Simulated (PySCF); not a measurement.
# C6H10F2SSi: what the fields show

Input file:

```
{"job": {"kind": "nmr", "xc": "PBE0", "basis": "pcSseg-1"}, "charge": 0, "multiplicity": 1}
C      3.450003    -0.223017    -0.210815
S      2.233960     0.701340    -1.203221
Si     0.582948     0.582249     0.146997
C     -0.122734    -1.174898     0.387028
C     -1.574702    -1.253872    -0.121490
C     -2.412458    -0.142314     0.428866
C     -2.086259     1.124415     0.220679
F     -2.812357     2.125447     0.774732
C     -0.903098     1.560945    -0.567056
F     -1.075156     1.214413    -1.902839
H      3.089623    -1.229798    -0.030634
H      3.620526     0.292633     0.727936
H      4.365743    -0.254566    -0.790353
H      0.949688     1.201405     1.425568
H      0.468767    -1.928341    -0.135801
H     -0.106458    -1.442160     1.444935
H     -2.008265    -2.214762     0.157332
H     -1.568567    -1.193853    -1.212155
H     -3.294662    -0.381844     1.001247
H     -0.801690     2.647256    -0.543990
```

Run with:

```sh
OMP_NUM_THREADS=1 python probes_run.py task.json out
```

Geometry: GFN2-xTB.

Computed with PBE0/pcSseg-1, SCF density, gas phase, non-relativistic in PySCF.

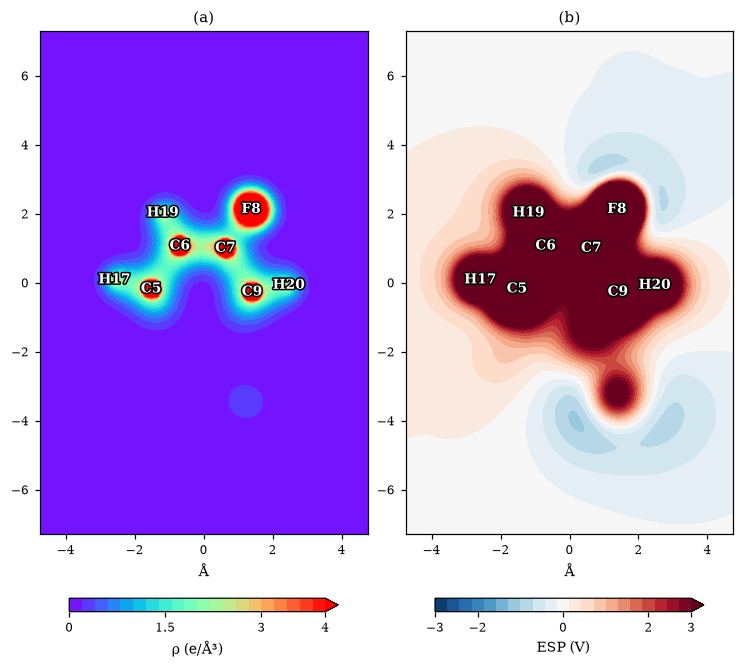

Figure 1. (a) electron density; (b) molecular electrostatic potential on the plane of atoms C6, C5 and H17.

### Read the bonding off the picture.

Atoms in the plane: C, F and H. C–C (1.32 Å): the density is about 2.3 e/Å³ at the midpoint. C–F (1.36 Å): ρ is about 2.2 e/Å³ halfway, with its minimum of 1.7 e/Å³ about 0.5 Å from C. C–H (1.08 Å): the density is about 2 e/Å³ at the midpoint. C–C (1.49 Å): ρ is about 1.8 e/Å³ halfway. In this plane, outside the dense part of the molecule, the potential is most negative (−1.1 V) near S2, which lies off the plane.

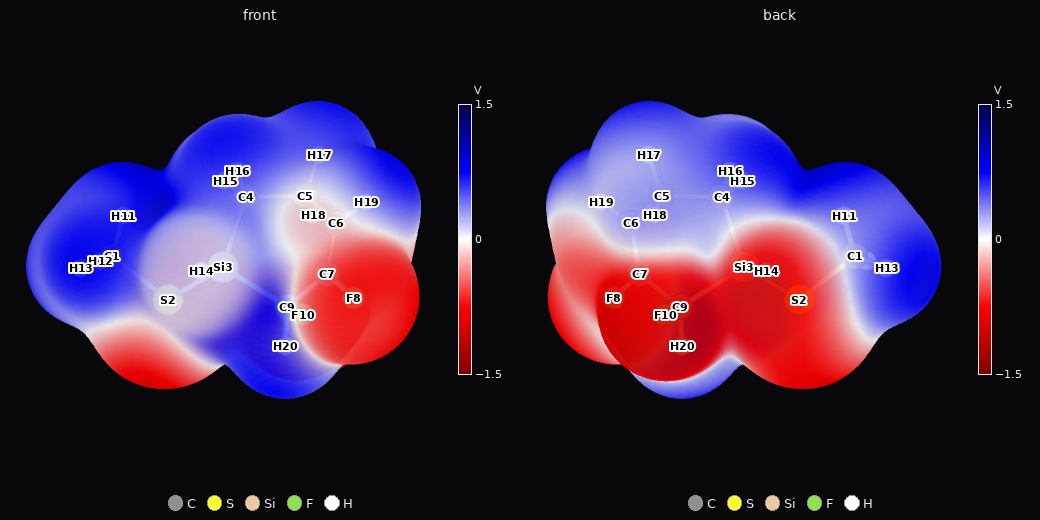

Figure 2. The molecular electrostatic potential painted on the density surface at 0.001 e/bohr³, seen from the front and from behind; red is negative and blue positive.

### Where is the surface potential most negative and most positive?

The most negative region (about −1.0 V) lies over F10, the most positive (about +0.9 V) over C1, Si3, C4 and H11.

The PBE0/pcSseg-1 NMR shielding run behind this (20 atoms in its input) took 2 min (wall time) on one thread of Arm Neoverse N1, with a peak memory of 1.1 GiB. The host was shared with other jobs.
